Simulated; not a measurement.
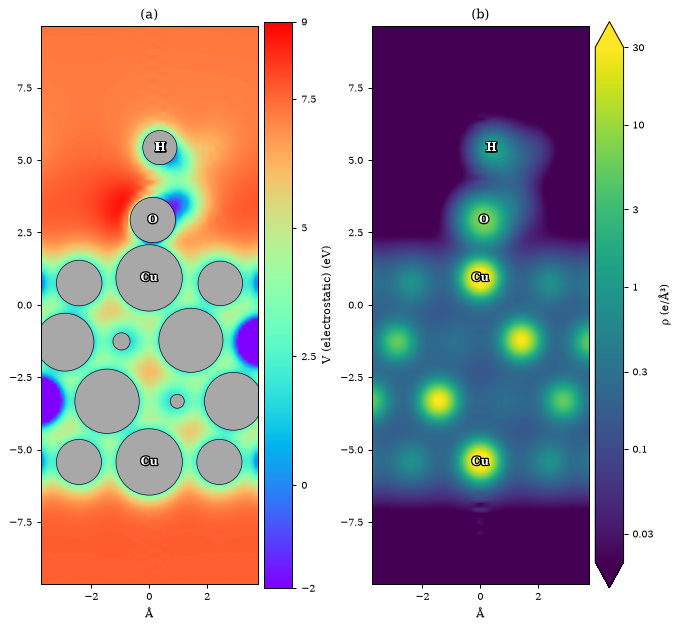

Cu₂₄H₃C₂O₂ (slab). (a) electrostatic potential (local pseudopotential plus Hartree) felt by an electron; (b) valence pseudo-density on the (110) plane of the calculation cell, a cut from vacuum to vacuum. Grey discs cover the atomic cores in the potential map.

Computed without spin polarisation.

All numbers below come from DFT PBE, scalar-relativistic, plane waves, PAW.

Core electrons are frozen (PAW), and the valence fields are smoothed inside the atomic spheres.

Question: Interpret the plot.

Answer: The section cuts through Cu, O and H sites.
Atoms just off the plane (Cu, 0.3 Å away and C, 0.9 Å away) can leave unmarked features too.
Cu–O (2.01 Å): ρ at the midpoint is about 0.56 e/Å³.
The density dies away to nearly zero in the vacuum.

Question: Metal or insulator at this level of theory?

Answer: It is gapless in this calculation (a metal or semimetal).

Cost: a run of the PBE relaxation behind this (31 atoms in its input) needed 75 min on 12 threads of Arm Neoverse N1, with a peak memory of 14 GiB. The host was shared, so the time is rough. The program was a development build.
